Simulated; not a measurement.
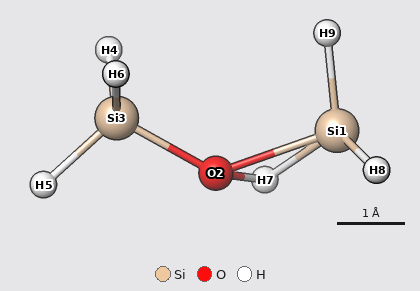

*The structure as given in the input (ball-and-stick view, seen at a tilt; atoms are numbered from 1 in the order of the input).*

## Molecular dynamics, with input and output: Si2H6O (part 1 of 3)

System: Si2H6O.
Method: RKS CAM-B3LYP/cc-pVDZ.

It belongs to a series of runs on one base structure; here: dynamics from the highest image of the converged band. Figures and captions count atoms from 1; the log counts them from 0 in places.

Input file:
```yaml
crystal:
  periodic: [false, false, false]
  atoms:
    - { symbol: Si, position_ang: [0.229644, 0.074396, -0.512259] }
    - { symbol: O, position_ang: [0.613779, 0.006877, 1.370712] }
    - { symbol: Si, position_ang: [-0.314248, -0.542534, 2.693792] }
    - { symbol: H, position_ang: [-0.711063, -1.963574, 2.474905] }
    - { symbol: H, position_ang: [0.519005, -0.430083, 3.922331] }
    - { symbol: H, position_ang: [-1.525952, 0.320635, 2.782039] }
    - { symbol: H, position_ang: [1.242724, -0.677677, 0.529117] }
    - { symbol: H, position_ang: [0.211992, 1.548327, -0.807166] }
    - { symbol: H, position_ang: [-1.224279, -0.317067, -0.577171] }
basis:
  gaussian: { orbitals: cc-pVDZ }
hamiltonian:
  xc: cam_b3lyp
md:
  timestep: 0.5
  n_steps: 200
  ensemble: nve
  temperature: 100.0
  initial_velocities: maxwell_boltzmann
  seed: 11559
```

Hardware: 2 threads of Arm Neoverse V1, 24 GiB of memory available, shared host.

Command:
```bash
dft run input.yaml --threads 2 --pin off --max-ram 3072MiB --backend cpu --events-out ev --progress --plain --runs-dir out
```

What the program printed:
```
Engine: dft, aarch64-unknown-linux-gnu
Functional definition: CAM-B3LYP
  parameter alpha = 0.19
  parameter beta = 0.46
  parameter omega = 0.33/bohr
  parameter ac = 0.81
  exchange = (1 - alpha - beta)*b88_x + beta*b88_x_sr(omega) + alpha*exact_x + beta*exact_x_lr(omega)
  correlation = (1 - ac)*vwn5_c + ac*lyp_c
868 factors; integrals over basis functions are off by at most 4.7e-4 eV
306 factors; integrals over basis functions are off by at most 1.4e-6 eV
mean field evaluation 1: about -17894.0681 eV, gradient 4.4e1 eV
mean field evaluation 2: about -17886.6641 eV, gradient 7.6e1 eV
mean field evaluation 4: about -17897.4890 eV, gradient 1.0e0 eV
mean field evaluation 8: about -17897.4912 eV, gradient 1.6e-2 eV
mean field -17897.49118240 eV, -657.7206695979 hartree, gradient 3.9e-5 eV, S^2 0.000000; 0 other end points of the search recorded, 0 dependent functions left out
the calculation of the forces begins
reference -17897.49131615 eV, -657.7206745133 hartree; 21, 21 occupied and 59, 59 virtual orbitals, 868 factors
md step     0: t =     0.00 fs  T =   100.0 K  F+E_penalty+E_count = -17897.49118240 eV  E_kin = 0.090482 eV  conserved = -17897.40070040 eV  (23 SCF iters)
these checks for a lower state are left out or cut short: starts, cluster_reference, orbital_swaps, neighbouring_geometries, increment
868 factors; integrals over basis functions are off by at most 4.8e-4 eV
306 factors; integrals over basis functions are off by at most 1.4e-6 eV
mean field evaluation 16: about -17897.4899 eV, gradient 3.1e-1 eV
mean field -17897.49030964 eV, -657.7206375247 hartree, gradient 1.8e-5 eV, S^2 0.000000; 0 other end points of the search recorded, 0 dependent functions left out
the calculation of the forces begins
reference -17897.49044332 eV, -657.7206424374 hartree; 21, 21 occupied and 59, 59 virtual orbitals, 868 factors
md step     1: t =     0.50 fs  T =    99.0 K  F+E_penalty+E_count = -17897.49030964 eV  E_kin = 0.089616 eV  conserved = -17897.40069378 eV  (23 SCF iters)
[... from here on the SCF iterations and repeated set-up lines of each step are left out, up to the last step ...]
md step     2: t =     1.00 fs  T =    96.3 K  F+E_penalty+E_count = -17897.48780577 eV  E_kin = 0.087129 eV  conserved = -17897.40067681 eV  (23 SCF iters)
md step     3: t =     1.50 fs  T =    92.0 K  F+E_penalty+E_count = -17897.48393619 eV  E_kin = 0.083284 eV  conserved = -17897.40065205 eV  (23 SCF iters)
md step     4: t =     2.00 fs  T =    86.7 K  F+E_penalty+E_count = -17897.47909010 eV  E_kin = 0.078467 eV  conserved = -17897.40062313 eV  (23 SCF iters)
md step     5: t =     2.50 fs  T =    80.8 K  F+E_penalty+E_count = -17897.47372332 eV  E_kin = 0.073129 eV  conserved = -17897.40059411 eV  (22 SCF iters)
md step     6: t =     3.00 fs  T =    74.8 K  F+E_penalty+E_count = -17897.46829425 eV  E_kin = 0.067725 eV  conserved = -17897.40056883 eV  (23 SCF iters)
md step     7: t =     3.50 fs  T =    69.2 K  F+E_penalty+E_count = -17897.46320268 eV  E_kin = 0.062652 eV  conserved = -17897.40055039 eV  (23 SCF iters)
md step     8: t =     4.00 fs  T =    64.3 K  F+E_penalty+E_count = -17897.45874058 eV  E_kin = 0.058200 eV  conserved = -17897.40054069 eV  (23 SCF iters)
md step     9: t =     4.50 fs  T =    60.3 K  F+E_penalty+E_count = -17897.45506192 eV  E_kin = 0.054522 eV  conserved = -17897.40054016 eV  (23 SCF iters)
md step    10: t =     5.00 fs  T =    57.1 K  F+E_penalty+E_count = -17897.45217550 eV  E_kin = 0.051628 eV  conserved = -17897.40054780 eV  (23 SCF iters)
md step    11: t =     5.50 fs  T =    54.6 K  F+E_penalty+E_count = -17897.44996079 eV  E_kin = 0.049399 eV  conserved = -17897.40056135 eV  (22 SCF iters)
md step    12: t =     6.00 fs  T =    52.6 K  F+E_penalty+E_count = -17897.44820353 eV  E_kin = 0.047626 eV  conserved = -17897.40057768 eV  (23 SCF iters)
md step    13: t =     6.50 fs  T =    50.9 K  F+E_penalty+E_count = -17897.44664516 eV  E_kin = 0.046052 eV  conserved = -17897.40059338 eV  (23 SCF iters)
md step    14: t =     7.00 fs  T =    49.1 K  F+E_penalty+E_count = -17897.44503764 eV  E_kin = 0.044433 eV  conserved = -17897.40060512 eV  (23 SCF iters)
md step    15: t =     7.50 fs  T =    47.1 K  F+E_penalty+E_count = -17897.44319588 eV  E_kin = 0.042586 eV  conserved = -17897.40061029 eV  (23 SCF iters)
md step    16: t =     8.00 fs  T =    44.7 K  F+E_penalty+E_count = -17897.44103921 eV  E_kin = 0.040432 eV  conserved = -17897.40060745 eV  (23 SCF iters)
md step    17: t =     8.50 fs  T =    42.0 K  F+E_penalty+E_count = -17897.43861503 eV  E_kin = 0.038019 eV  conserved = -17897.40059628 eV  (23 SCF iters)
md step    18: t =     9.00 fs  T =    39.3 K  F+E_penalty+E_count = -17897.43610151 eV  E_kin = 0.035523 eV  conserved = -17897.40057821 eV  (23 SCF iters)
md step    19: t =     9.50 fs  T =    36.7 K  F+E_penalty+E_count = -17897.43378588 eV  E_kin = 0.033230 eV  conserved = -17897.40055582 eV  (23 SCF iters)
md step    20: t =    10.00 fs  T =    34.8 K  F+E_penalty+E_count = -17897.43202263 eV  E_kin = 0.031490 eV  conserved = -17897.40053276 eV  (24 SCF iters)
md step    21: t =    10.50 fs  T =    33.9 K  F+E_penalty+E_count = -17897.43117615 eV  E_kin = 0.030663 eV  conserved = -17897.40051299 eV  (24 SCF iters)
md step    22: t =    11.00 fs  T =    34.3 K  F+E_penalty+E_count = -17897.43155807 eV  E_kin = 0.031058 eV  conserved = -17897.40050014 eV  (23 SCF iters)
md step    23: t =    11.50 fs  T =    36.3 K  F+E_penalty+E_count = -17897.43337048 eV  E_kin = 0.032874 eV  conserved = -17897.40049673 eV  (24 SCF iters)
md step    24: t =    12.00 fs  T =    40.0 K  F+E_penalty+E_count = -17897.43666636 eV  E_kin = 0.036163 eV  conserved = -17897.40050365 eV  (23 SCF iters)
md step    25: t =    12.50 fs  T =    45.1 K  F+E_penalty+E_count = -17897.44133583 eV  E_kin = 0.040816 eV  conserved = -17897.40051991 eV  (23 SCF iters)
md step    26: t =    13.00 fs  T =    51.5 K  F+E_penalty+E_count = -17897.44712204 eV  E_kin = 0.046579 eV  conserved = -17897.40054275 eV  (22 SCF iters)
md step    27: t =    13.50 fs  T =    58.7 K  F+E_penalty+E_count = -17897.45366461 eV  E_kin = 0.053096 eV  conserved = -17897.40056815 eV  (24 SCF iters)
md step    28: t =    14.00 fs  T =    66.3 K  F+E_penalty+E_count = -17897.46056337 eV  E_kin = 0.059972 eV  conserved = -17897.40059151 eV  (23 SCF iters)
md step    29: t =    14.50 fs  T =    73.9 K  F+E_penalty+E_count = -17897.46745134 eV  E_kin = 0.066843 eV  conserved = -17897.40060837 eV  (23 SCF iters)
md step    30: t =    15.00 fs  T =    81.2 K  F+E_penalty+E_count = -17897.47406535 eV  E_kin = 0.073450 eV  conserved = -17897.40061506 eV  (23 SCF iters)
md step    31: t =    15.50 fs  T =    88.1 K  F+E_penalty+E_count = -17897.48030394 eV  E_kin = 0.079695 eV  conserved = -17897.40060941 eV  (25 SCF iters)
md step    32: t =    16.00 fs  T =    94.7 K  F+E_penalty+E_count = -17897.48626471 eV  E_kin = 0.085674 eV  conserved = -17897.40059061 eV  (25 SCF iters)
md step    33: t =    16.50 fs  T =   101.3 K  F+E_penalty+E_count = -17897.49225825 eV  E_kin = 0.091699 eV  conserved = -17897.40055944 eV  (24 SCF iters)
md step    34: t =    17.00 fs  T =   108.6 K  F+E_penalty+E_count = -17897.49879785 eV  E_kin = 0.098280 eV  conserved = -17897.40051816 eV  (24 SCF iters)
md step    35: t =    17.50 fs  T =   117.3 K  F+E_penalty+E_count = -17897.50656689 eV  E_kin = 0.106096 eV  conserved = -17897.40047046 eV  (25 SCF iters)
md step    36: t =    18.00 fs  T =   128.1 K  F+E_penalty+E_count = -17897.51636548 eV  E_kin = 0.115944 eV  conserved = -17897.40042145 eV  (25 SCF iters)
md step    37: t =    18.50 fs  T =   142.2 K  F+E_penalty+E_count = -17897.52903675 eV  E_kin = 0.128659 eV  conserved = -17897.40037804 eV  (26 SCF iters)
md step    38: t =    19.00 fs  T =   160.3 K  F+E_penalty+E_count = -17897.54536915 eV  E_kin = 0.145020 eV  conserved = -17897.40034910 eV  (25 SCF iters)
md step    39: t =    19.50 fs  T =   183.0 K  F+E_penalty+E_count = -17897.56597124 eV  E_kin = 0.165625 eV  conserved = -17897.40034616 eV  (25 SCF iters)
md step    40: t =    20.00 fs  T =   210.8 K  F+E_penalty+E_count = -17897.59111728 eV  E_kin = 0.190736 eV  conserved = -17897.40038132 eV  (24 SCF iters)
md step    41: t =    20.50 fs  T =   243.3 K  F+E_penalty+E_count = -17897.62058793 eV  E_kin = 0.220125 eV  conserved = -17897.40046249 eV  (25 SCF iters)
md step    42: t =    21.00 fs  T =   279.6 K  F+E_penalty+E_count = -17897.65357728 eV  E_kin = 0.252993 eV  conserved = -17897.40058379 eV  (25 SCF iters)
md step    43: t =    21.50 fs  T =   318.4 K  F+E_penalty+E_count = -17897.68880259 eV  E_kin = 0.288090 eV  conserved = -17897.40071272 eV  (25 SCF iters)
md step    44: t =    22.00 fs  T =   358.3 K  F+E_penalty+E_count = -17897.72497870 eV  E_kin = 0.324191 eV  conserved = -17897.40078726 eV  (25 SCF iters)
md step    45: t =    22.50 fs  T =   398.9 K  F+E_penalty+E_count = -17897.76166410 eV  E_kin = 0.360921 eV  conserved = -17897.40074285 eV  (25 SCF iters)
md step    46: t =    23.00 fs  T =   441.5 K  F+E_penalty+E_count = -17897.80005682 eV  E_kin = 0.399477 eV  conserved = -17897.40057955 eV  (24 SCF iters)
md step    47: t =    23.50 fs  T =   488.9 K  F+E_penalty+E_count = -17897.84282375 eV  E_kin = 0.442404 eV  conserved = -17897.40041933 eV  (25 SCF iters)
md step    48: t =    24.00 fs  T =   543.5 K  F+E_penalty+E_count = -17897.89226901 eV  E_kin = 0.491808 eV  conserved = -17897.40046096 eV  (24 SCF iters)
md step    49: t =    24.50 fs  T =   604.3 K  F+E_penalty+E_count = -17897.94760638 eV  E_kin = 0.546795 eV  conserved = -17897.40081147 eV  (24 SCF iters)
md step    50: t =    25.00 fs  T =   665.7 K  F+E_penalty+E_count = -17898.00366145 eV  E_kin = 0.602306 eV  conserved = -17897.40135521 eV  (25 SCF iters)
md step    51: t =    25.50 fs  T =   719.3 K  F+E_penalty+E_count = -17898.05268868 eV  E_kin = 0.650861 eV  conserved = -17897.40182748 eV  (24 SCF iters)
md step    52: t =    26.00 fs  T =   758.4 K  F+E_penalty+E_count = -17898.08821560 eV  E_kin = 0.686197 eV  conserved = -17897.40201822 eV  (24 SCF iters)
md step    53: t =    26.50 fs  T =   780.5 K  F+E_penalty+E_count = -17898.10807829 eV  E_kin = 0.706184 eV  conserved = -17897.40189443 eV  (25 SCF iters)
md step    54: t =    27.00 fs  T =   788.4 K  F+E_penalty+E_count = -17898.11489648 eV  E_kin = 0.713329 eV  conserved = -17897.40156738 eV  (25 SCF iters)
md step    55: t =    27.50 fs  T =   788.2 K  F+E_penalty+E_count = -17898.11438901 eV  E_kin = 0.713195 eV  conserved = -17897.40119377 eV  (25 SCF iters)
md step    56: t =    28.00 fs  T =   786.9 K  F+E_penalty+E_count = -17898.11294459 eV  E_kin = 0.712042 eV  conserved = -17897.40090253 eV  (25 SCF iters)
md step    57: t =    28.50 fs  T =   790.0 K  F+E_penalty+E_count = -17898.11556197 eV  E_kin = 0.714792 eV  conserved = -17897.40077004 eV  (25 SCF iters)
md step    58: t =    29.00 fs  T =   799.9 K  F+E_penalty+E_count = -17898.12458594 eV  E_kin = 0.723762 eV  conserved = -17897.40082387 eV  (25 SCF iters)
md step    59: t =    29.50 fs  T =   815.8 K  F+E_penalty+E_count = -17898.13922857 eV  E_kin = 0.738177 eV  conserved = -17897.40105154 eV  (25 SCF iters)
md step    60: t =    30.00 fs  T =   833.7 K  F+E_penalty+E_count = -17898.15577218 eV  E_kin = 0.754372 eV  conserved = -17897.40140035 eV  (24 SCF iters)
md step    61: t =    30.50 fs  T =   847.3 K  F+E_penalty+E_count = -17898.16846061 eV  E_kin = 0.766693 eV  conserved = -17897.40176737 eV  (25 SCF iters)
md step    62: t =    31.00 fs  T =   850.1 K  F+E_penalty+E_count = -17898.17120169 eV  E_kin = 0.769205 eV  conserved = -17897.40199673 eV  (25 SCF iters)
md step    63: t =    31.50 fs  T =   837.9 K  F+E_penalty+E_count = -17898.16006619 eV  E_kin = 0.758151 eV  conserved = -17897.40191485 eV  (24 SCF iters)
md step    64: t =    32.00 fs  T =   811.8 K  F+E_penalty+E_count = -17898.13594801 eV  E_kin = 0.734511 eV  conserved = -17897.40143714 eV  (24 SCF iters)
md step    65: t =    32.50 fs  T =   779.2 K  F+E_penalty+E_count = -17898.10574688 eV  E_kin = 0.705042 eV  conserved = -17897.40070477 eV  (24 SCF iters)
md step    66: t =    33.00 fs  T =   751.6 K  F+E_penalty+E_count = -17898.08015374 eV  E_kin = 0.680060 eV  conserved = -17897.40009388 eV  (24 SCF iters)
md step    67: t =    33.50 fs  T =   738.4 K  F+E_penalty+E_count = -17898.06809781 eV  E_kin = 0.668127 eV  conserved = -17897.39997070 eV  (24 SCF iters)
md step    68: t =    34.00 fs  T =   741.7 K  F+E_penalty+E_count = -17898.07144339 eV  E_kin = 0.671071 eV  conserved = -17897.40037215 eV  (24 SCF iters)
md step    69: t =    34.50 fs  T =   755.3 K  F+E_penalty+E_count = -17898.08440791 eV  E_kin = 0.683428 eV  conserved = -17897.40097957 eV  (24 SCF iters)
md step    70: t =    35.00 fs  T =   770.0 K  F+E_penalty+E_count = -17898.09810077 eV  E_kin = 0.696686 eV  conserved = -17897.40141512 eV  (24 SCF iters)
md step    71: t =    35.50 fs  T =   778.7 K  F+E_penalty+E_count = -17898.10608268 eV  E_kin = 0.704574 eV  conserved = -17897.40150867 eV  (24 SCF iters)
md step    72: t =    36.00 fs  T =   780.0 K  F+E_penalty+E_count = -17898.10704616 eV  E_kin = 0.705728 eV  conserved = -17897.40131810 eV  (24 SCF iters)
md step    73: t =    36.50 fs  T =   777.1 K  F+E_penalty+E_count = -17898.10409620 eV  E_kin = 0.703093 eV  conserved = -17897.40100275 eV  (24 SCF iters)
md step    74: t =    37.00 fs  T =   775.5 K  F+E_penalty+E_count = -17898.10235723 eV  E_kin = 0.701645 eV  conserved = -17897.40071267 eV  (24 SCF iters)
md step    75: t =    37.50 fs  T =   780.3 K  F+E_penalty+E_count = -17898.10658787 eV  E_kin = 0.706042 eV  conserved = -17897.40054632 eV  (24 SCF iters)
md step    76: t =    38.00 fs  T =   794.6 K  F+E_penalty+E_count = -17898.11953982 eV  E_kin = 0.718988 eV  conserved = -17897.40055154 eV  (24 SCF iters)
md step    77: t =    38.50 fs  T =   818.3 K  F+E_penalty+E_count = -17898.14112659 eV  E_kin = 0.740392 eV  conserved = -17897.40073486 eV  (24 SCF iters)
md step    78: t =    39.00 fs  T =   847.9 K  F+E_penalty+E_count = -17898.16829590 eV  E_kin = 0.767235 eV  conserved = -17897.40106104 eV  (24 SCF iters)
md step    79: t =    39.50 fs  T =   877.7 K  F+E_penalty+E_count = -17898.19561107 eV  E_kin = 0.794168 eV  conserved = -17897.40144301 eV  (24 SCF iters)
md step    80: t =    40.00 fs  T =   900.7 K  F+E_penalty+E_count = -17898.21666694 eV  E_kin = 0.814929 eV  conserved = -17897.40173771 eV  (23 SCF iters)
md step    81: t =    40.50 fs  T =   911.3 K  F+E_penalty+E_count = -17898.22633675 eV  E_kin = 0.824555 eV  conserved = -17897.40178171 eV  (24 SCF iters)
md step    82: t =    41.00 fs  T =   908.2 K  F+E_penalty+E_count = -17898.22324484 eV  E_kin = 0.821754 eV  conserved = -17897.40149125 eV  (24 SCF iters)
md step    83: t =    41.50 fs  T =   895.2 K  F+E_penalty+E_count = -17898.21096796 eV  E_kin = 0.809985 eV  conserved = -17897.40098288 eV  (24 SCF iters)
md step    84: t =    42.00 fs  T =   879.5 K  F+E_penalty+E_count = -17898.19631587 eV  E_kin = 0.795747 eV  conserved = -17897.40056842 eV  (24 SCF iters)
md step    85: t =    42.50 fs  T =   866.9 K  F+E_penalty+E_count = -17898.18490853 eV  E_kin = 0.784378 eV  conserved = -17897.40053103 eV  (24 SCF iters)
md step    86: t =    43.00 fs  T =   858.0 K  F+E_penalty+E_count = -17898.17723670 eV  E_kin = 0.776373 eV  conserved = -17897.40086355 eV  (24 SCF iters)
md step    87: t =    43.50 fs  T =   848.2 K  F+E_penalty+E_count = -17898.16876673 eV  E_kin = 0.767488 eV  conserved = -17897.40127913 eV  (25 SCF iters)
md step    88: t =    44.00 fs  T =   831.6 K  F+E_penalty+E_count = -17898.15394567 eV  E_kin = 0.752466 eV  conserved = -17897.40147993 eV  (26 SCF iters)
md step    89: t =    44.50 fs  T =   805.8 K  F+E_penalty+E_count = -17898.13043812 eV  E_kin = 0.729069 eV  conserved = -17897.40136876 eV  (26 SCF iters)
```

Run time: the CAM-B3LYP/cc-pVDZ dynamics run behind this (9 atoms in its input) needed 5.7 min (wall time) on 2 threads of Arm Neoverse V1. The machine was shared, so the time is rough. The program was a development build.
